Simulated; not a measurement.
# Calculations on SiN2H6SF2

## 1. Relaxation

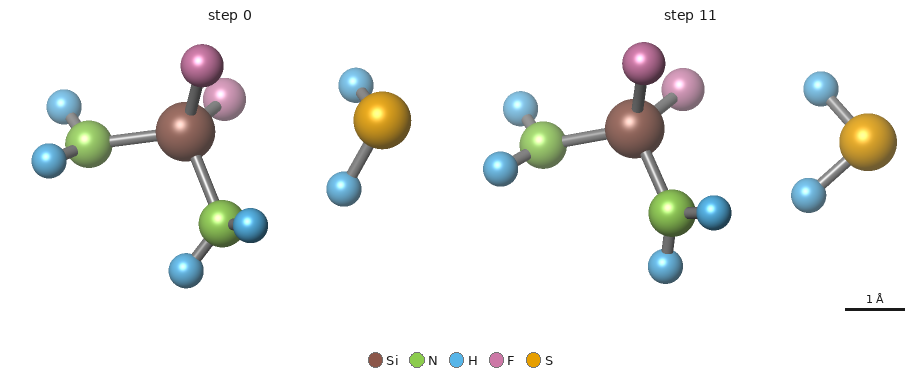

The structure of SiN$_{2}$H$_{6}$SF$_{2}$ before (left) and after (right) a relaxation, at one scale.

A ball-and-stick model, seen at a tilt.

The run was meant to prepare an end point of a later path (reaction) calculation, from a guessed geometry; whether the relaxed structure still is that end point isn't judged here.

The calculation used RKS PBE-D4/def2-SVP.

Input
```yaml
crystal:
  periodic: [false, false, false]
  atoms:
    - { symbol: Si, position_ang: [-0.032272, 0.155601, 0.163956] }
    - { symbol: "N", position_ang: [0.011294, 0.193954, 1.939836] }
    - { symbol: H, position_ang: [-0.675818, 0.801111, 2.393592] }
    - { symbol: H, position_ang: [0.927298, 0.243838, 2.39097] }
    - { symbol: F, position_ang: [1.480456, 0.26923, -0.423348] }
    - { symbol: "N", position_ang: [-1.116028, 1.379209, -0.36043] }
    - { symbol: H, position_ang: [-1.57522, 1.277077, -1.26856] }
    - { symbol: H, position_ang: [-0.917865, 2.361552, -0.159797] }
    - { symbol: F, position_ang: [-0.679079, -1.203121, -0.46581] }
    - { symbol: S, position_ang: [1.533252, -2.621695, 1.267866] }
    - { symbol: H, position_ang: [0.674677, -2.919998, 0.259963] }
    - { symbol: H, position_ang: [0.518206, -2.008857, 1.983462] }
basis:
  gaussian: { orbitals: def2-SVP }
hamiltonian:
  xc: pbe
  dispersion: d4
relax:
  f_tol: 0.03
  max_steps: 50
```

Run as
```bash
dft run input.yaml --threads 4 --pin off --max-ram 5120MiB --backend cpu --events-out ev --progress --plain --runs-dir out
```

> What changed between the two?

The atom that moves furthest after the best rigid fit is S10 (0.71 Å). Largest moves by element: S 0.71 Å, F 0.36 Å, H 0.35 Å, N 0.34 Å, Si 0.23 Å. Among the contacts that change: Si1–N2 1.777 → 1.707 Å, S10–H12 1.385 → 1.362 Å, Si1–N6 1.717 → 1.706 Å, Si1–F9 1.631 → 1.639 Å. Among the angles between lasting bonds that change: Si1–N2–H3 116.1° → 122.8°, N2–Si1–F5 109.7° → 105.3°, Si1–N2–H4 117.7° → 121.9°. After 10 accepted moves (11 points after the start) the energy has fallen by 0.181 eV. The largest force component goes from 1.3 to 0.027 eV/Å. The line search rejected the trial step at point 4 of the run, counted from 0.

Limits of the set-up: the start holds two separate molecules, 2.3 Å apart at their closest, whose relative position is a soft coordinate.

## 2. Relaxation

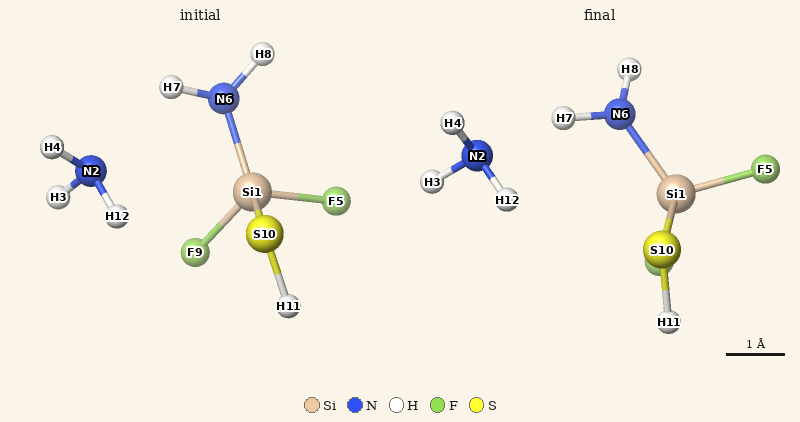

The structure of SiN2H6SF2 before (left) and after (right) a relaxation, at one scale.

The picture is a ball-and-stick view, seen at a tilt.

The run was meant to prepare an end point of a later path (reaction) calculation, from a guessed geometry; whether the relaxed structure still is that end point isn't judged here.

Computed with an electronic-structure code, RKS PBE-D4/def2-SVP. Set-up: no spin polarisation; force threshold 0.03 eV/Å; at most 50 steps.

Question: What changed between the two?

Answer: Over 22 accepted moves (23 points after the start) the energy falls by 0.132 eV. The largest force component goes from 0.4 to 0.02 eV/Å. The line search rejected the trial step at point 17 of the run, counted from 0. The forces were under the threshold at step 10 (counted from 0), but the run went on from there. F9 moves most after the best rigid fit: 1.18 Å. By element the largest moves are F 1.18 Å, H 0.82 Å, Si 0.42 Å, N 0.40 Å, S 0.32 Å. Among the contacts that change: N6–H7 1.028 → 1.047 Å, Si1–S10 2.159 → 2.147 Å, N2–H12 1.044 → 1.032 Å, Si1–N6 1.697 → 1.687 Å. Among the angles between lasting bonds that change: N6–Si1–S10 116.0° → 108.0°, F5–Si1–S10 107.4° → 113.1°, N6–Si1–F9 112.8° → 118.2°. Among other motions, groups turn about Si1–S10 by about 35°. Cost: 19 s on 4 threads of Intel(R) Xeon(R) 6975P-C (Granite Rapids), on a shared host, peak memory 0.2 GiB.

## 3. Path

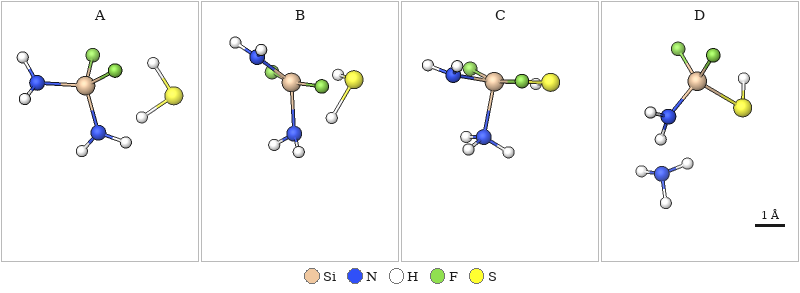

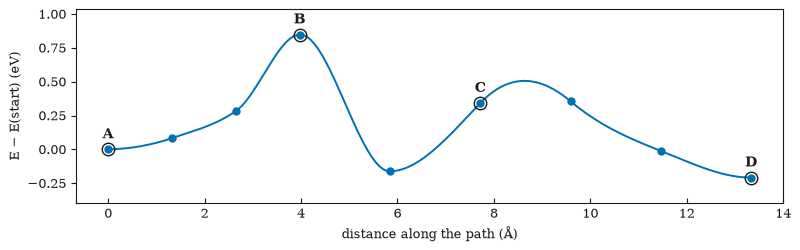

A nudged-elastic-band calculation for SiN₂H₆SF₂, made up at the start of SiN₂H₄F₂ and H$_{2}$S. Images are numbered from 0 (start) to 8 (end). Frames A to D are images 0, 3, 5, 8. A ball-and-stick model, seen at a tilt.

Method: RKS PBE-D4/def2-SVP. Settings: 7 movable images; climbing image; force threshold 0.03 eV/Å; iteration limit 60; starting path through a guess of the saddle point.

Describe the mechanism and the energy profile.

The path has more than one stage, and so few images may leave a stage unresolved. Breaking: H–S (1.36 → 2.82 Å), N–Si (1.71 → 3.75 Å). Forming: H–N (2.56 → 1.03 Å), S–Si (4.01 → 2.15 Å). Forward barrier 0.85 eV, backward barrier 1.06 eV, with image 3 at the top; the reaction energy is −0.21 eV. The profile has 2 maxima (images 3, 6) with a dip at image 4 (−0.16 eV), so the process runs in steps. The band converged in 47 iterations. The largest component of the band force went from 33 to 0.023 eV/Å. The climbing image converged on the top of the path. Its vibrational analysis gives one imaginary mode (564i cm⁻¹), as a transition state must have.

Limits of the set-up: the start holds two separate molecules, 2.4 Å apart at their closest, whose relative position is a soft coordinate.

Cost: 3.8 min on 4 threads of Intel(R) Xeon(R) 6975P-C (Granite Rapids), on a shared host, peak memory 0.2 GiB.
